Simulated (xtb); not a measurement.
## MoCl₂O₂: geometry relaxation (part 1 of 2)

MoCl₂O₂, SMILES [O]=[Mo](=[O])([Cl])[Cl], computed with GFN2-xTB (xtb 6.7.1).

The geometry comes from this level: GFN2-xTB.

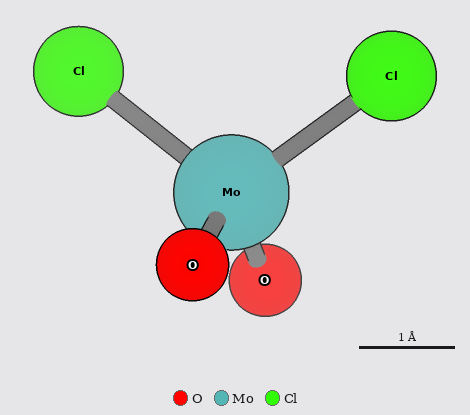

*The starting structure (ball-and-stick view, seen at a tilt). Sticks mark near contacts.*

Bond lengths as drawn: Cl–Mo 2.15 Å and Mo–O 1.63 to 1.64 Å.

## The input (struc.tmol)
```
$coord
      0.178276762597     -0.260158595577      3.248042365746  o
      0.197835427987     -0.181205838090      0.159266117783  mo
      2.260131342314     -1.973762245388     -1.282859476963  o
     -3.495898844251     -1.236882440351     -1.137558435241  cl
      0.859636414092      3.651990222146     -0.986890571325  cl
$end
```

## File xtb.inp
```
$chrg 0
$spin 0
$end
```

Hardware: 1 thread of AMD EPYC (Zen 5), 176 GiB of memory available, shared host.

Launch command:
```bash
xtb struc.tmol --gfn2 --ohess tight -I xtb.inp > xtb.out 2> xtb.err
```

## Output
```
* xtb version 6.7.1
   ID    Z sym.   atoms
    1    8 o      1, 3
    2   42 mo     2
    3   17 cl     4, 5

           -------------------------------------------------
          |                Calculation Setup                |
           -------------------------------------------------

          program call               : xtb struc.tmol --gfn2 --ohess tight -I xtb.inp
          coordinate file            : struc.tmol
          omp threads                :                     1

           -------------------------------------------------
          |                 G F N 2 - x T B                 |
           -------------------------------------------------

      * Hamiltonian:
        H0-scaling (s, p, d)           1.850000    2.230000    2.230000
        zeta-weighting                 0.500000
      * Dispersion:
        s8                             2.700000
        a1                             0.520000
        a2                             5.000000
        s9                             5.000000
      * Repulsion:
        kExp                           1.500000    1.000000
        rExp                           1.000000
      * Coulomb:
        alpha                          2.000000
        third order                    shell-resolved
        anisotropic                    true
        a3                             3.000000
        a5                             4.000000
        cn-shift                       1.200000
        cn-exp                         4.000000
        max-rad                        5.000000

          ...................................................
          :                      SETUP                      :
          :.................................................:
          :  # basis functions                  38          :
          :  # atomic orbitals                  35          :
          :  # shells                           13          :
          :  # electrons                        32          :
          :  max. iterations                   250          :
          :  Hamiltonian                  GFN2-xTB          :
          :  restarted?                      false          :
          :  GBSA solvation                  false          :
          :  PC potential                    false          :
          :  electronic temp.          300.0000000     K    :
          :  accuracy                    1.0000000          :
          :  -> integral cutoff          0.2500000E+02      :
          :  -> integral neglect         0.1000000E-07      :
          :  -> SCF convergence          0.1000000E-05 Eh   :
          :  -> wf. convergence          0.1000000E-03 e    :
          :  Broyden damping             0.4000000          :
          :  net charge                          0          :
          :  unpaired electrons                  0          :
          ...................................................

 iter      E             dE          RMSdq      gap      omega  full diag
   1    -19.2042378 -0.192042E+02  0.104E+01    3.05       0.0  T
   2    -19.1791643  0.250735E-01  0.965E+00    5.16       1.0  T
   3    -19.4864236 -0.307259E+00  0.321E+00    3.62       1.0  T
   4    -19.4851886  0.123493E-02  0.117E+00    3.44       1.0  T
   5    -19.4868370 -0.164840E-02  0.567E-01    3.54       1.0  T
   6    -19.4869750 -0.137987E-03  0.201E-01    3.51       1.0  T
   7    -19.4869954 -0.203879E-04  0.143E-01    3.52       1.0  T
   8    -19.4870155 -0.201003E-04  0.713E-02    3.51       1.0  T
   9    -19.4870112  0.432227E-05  0.762E-02    3.52       1.0  T
  10    -19.4870199 -0.866793E-05  0.416E-02    3.52       1.1  T
  11    -19.4870205 -0.646969E-06  0.140E-02    3.51       3.2  T
  12    -19.4870210 -0.517787E-06  0.146E-02    3.52       3.1  T
  13    -19.4870211 -0.926483E-07  0.185E-03    3.51      24.1  T
  14    -19.4870211 -0.404143E-08  0.137E-03    3.51      32.7  T
  15    -19.4870211  0.361620E-09  0.112E-03    3.51      40.0  T
  16    -19.4870211 -0.309904E-08  0.157E-04    3.51     285.7  T
  17    -19.4870211 -0.180016E-10  0.137E-04    3.51     327.3  T

   *** convergence criteria satisfied after 17 iterations ***

         #    Occupation            Energy/Eh            Energy/eV
      -------------------------------------------------------------
         1        2.0000           -1.1308946             -30.7732
       ...           ...                  ...                  ...
        10        2.0000           -0.5235914             -14.2476
        11        2.0000           -0.5073384             -13.8054
        12        2.0000           -0.4865063             -13.2385
        13        2.0000           -0.4861406             -13.2286
        14        2.0000           -0.4849981             -13.1975
        15        2.0000           -0.4827155             -13.1354
        16        2.0000           -0.4694993             -12.7757 (HOMO)
        17                         -0.3403467              -9.2613 (LUMO)
        18                         -0.2826194              -7.6905
        19                         -0.2647445              -7.2041
        20                         -0.2184391              -5.9440
        21                         -0.2042770              -5.5587
       ...                                ...                  ...
        35                          0.5315426              14.4640
      -------------------------------------------------------------
                  HL-Gap            0.1291526 Eh            3.5144 eV
             Fermi-level           -0.4049230 Eh          -11.0185 eV

 SCC (total)                   0 d,  0 h,  0 min,  0.006 sec
 SCC setup                      ...        0 min,  0.000 sec (  1.214%)
 Dispersion                     ...        0 min,  0.000 sec (  0.442%)
 classical contributions        ...        0 min,  0.000 sec (  0.205%)
 integral evaluation            ...        0 min,  0.001 sec ( 13.354%)
 iterations                     ...        0 min,  0.004 sec ( 62.879%)
 molecular gradient             ...        0 min,  0.001 sec ( 20.798%)
 printout                       ...        0 min,  0.000 sec (  0.929%)

         :::::::::::::::::::::::::::::::::::::::::::::::::::::
         ::                     SUMMARY                     ::
         :::::::::::::::::::::::::::::::::::::::::::::::::::::
         :: total energy             -19.421485952442 Eh    ::
         :: gradient norm              0.000232674223 Eh/a0 ::
         :: HOMO-LUMO gap              3.514422091545 eV    ::
         ::.................................................::
         :: SCC energy               -19.487019708473 Eh    ::
         :: -> isotropic ES            0.121498755080 Eh    ::
         :: -> anisotropic ES          0.000898414490 Eh    ::
         :: -> anisotropic XC          0.000557157370 Eh    ::
         :: -> dispersion             -0.005371832843 Eh    ::
         :: repulsion energy           0.065533756031 Eh    ::
         :: add. restraining           0.000000000000 Eh    ::
         :: total charge               0.000000000000 e     ::
         :::::::::::::::::::::::::::::::::::::::::::::::::::::

      -----------------------------------------------------------
     |                   =====================                   |
     |                        A N C O P T                        |
     |                   =====================                   |
     |               Approximate Normal Coordinate               |
     |                Rational Function Optimizer                |
      -----------------------------------------------------------
      -----------------------------------------------------------
     |                   =====================                   |
     |                        A N C O P T                        |
     |                   =====================                   |
     |               Approximate Normal Coordinate               |
     |                Rational Function Optimizer                |
      -----------------------------------------------------------

          ...................................................
          :                      SETUP                      :
          :.................................................:
          :   optimization level             tight          :
          :   max. optcycles                   200          :
          :   ANC micro-cycles                  20          :
          :   degrees of freedom                 9          :
          :.................................................:
          :   RF solver                   davidson          :
          :   write xtbopt.log                true          :
          :   linear?                        false          :
          :   energy convergence         0.1000000E-05 Eh   :
          :   grad. convergence          0.8000000E-03 Eh/α :
          :   maxmium RF displ.          1.0000000          :
          :   Hlow (freq-cutoff)         0.1000000E-01      :
          :   Hmax (freq-cutoff)         5.0000000          :
          :   S6 in model hess.         20.0000000          :
          ...................................................

generating ANC from exact Hessian ...
Using Lindh-Hessian (1995)
 Shifting diagonal of input Hessian by    6.4233555374561685E-003
 Lowest  eigenvalues of input Hessian
    0.000000    0.000000    0.000000    0.000000    0.000000    0.000000
    0.010000    0.021360    0.025458    0.027983    0.104795    0.212867
    0.260409    1.178682    1.747033
 Highest eigenvalues
    0.027983    0.104795    0.212867    0.260409    1.178682    1.747033

........................................................................
.............................. CYCLE    1 ..............................
........................................................................

 iter      E             dE          RMSdq      gap      omega  full diag
   1    -19.4870211 -0.194870E+02  0.527E-05    3.51       0.0  T
   2    -19.4870211  0.123990E-11  0.596E-05    3.51     750.5  T
   3    -19.4870211 -0.746070E-11  0.837E-06    3.51    5341.4  T
     SCC iter.                  ...        0 min,  0.001 sec
     gradient                   ...        0 min,  0.001 sec
 * total energy  :   -19.4214860 Eh     change       -0.4540723E-10 Eh
   gradient norm :     0.0002320 Eh/α   predicted     0.0000000E+00 (-100.00%)
   displ. norm   :     0.0050347 α      lambda       -0.2023310E-06
   maximum displ.:     0.0047448 α      in ANC's #1, #4, #2, ...

   *** GEOMETRY OPTIMIZATION CONVERGED AFTER 1 ITERATIONS ***

------------------------------------------------------------------------
 total energy gain   :        -0.0000000 Eh       -0.0000 kcal/mol
 total RMSD          :         0.0000000 a0        0.0000 Å
 total power (kW/mol):        -0.0000001 (step)   -0.0000 (real)
------------------------------------------------------------------------

 ANCopt (total)                0 d,  0 h,  0 min,  0.003 sec
 optimizer setup                ...        0 min,  0.000 sec (  1.418%)
 model hessian                  ...        0 min,  0.000 sec (  2.467%)
 ANC generation                 ...        0 min,  0.000 sec (  1.543%)
 coordinate transformation      ...        0 min,  0.000 sec (  0.313%)
 single point calculation       ...        0 min,  0.003 sec ( 88.460%)
 optimization log               ...        0 min,  0.000 sec (  1.442%)
 hessian update                 ...        0 min,  0.000 sec (  0.031%)
 rational function              ...        0 min,  0.000 sec (  2.510%)

================
 final structure:
================
$coord
        0.17827676259700       -0.26015859557700        3.24804236574600      o
        0.19783542798700       -0.18120583809000        0.15926611778300      mo
        2.26013134231400       -1.97376224538800       -1.28285947696300      o
       -3.49589884425100       -1.23688244035100       -1.13755843524100      cl
        0.85963641409200        3.65199022214600       -0.98689057132500      cl
$end

 Bond Distances (Angstroems)
 ---------------------------
O1-Mo2=1.6351        Mo2-O1=1.6351        Mo2-O3=1.6350        Mo2-Cl4=2.1456       Mo2-Cl5=2.1459       O3-Mo2=1.6350
Cl4-Mo2=2.1456       Cl5-Mo2=2.1459
 Mo O  Rav=1.6350 sigma=0.0000  Rmin=1.6350  Rmax=1.6351     2
 Mo Cl Rav=2.1458 sigma=0.0002  Rmin=2.1456  Rmax=2.1459     2

 selected bond angles (degree)
 --------------------
O3-Mo2-O1=117.13               Cl4-Mo2-O1=107.90              Cl4-Mo2-O3=107.92              Cl5-Mo2-O1=107.92
Cl5-Mo2-O3=107.91              Cl5-Mo2-Cl4=107.72

 selected dihedral angles (degree)
 ---------------------------------

           -------------------------------------------------
          |                Final Singlepoint                |
           -------------------------------------------------
```

The xtb run behind this (5 atoms in its input) took 0.16 s of wall time on one thread of AMD EPYC 9R45 (Zen 5). The machine was shared with other jobs.
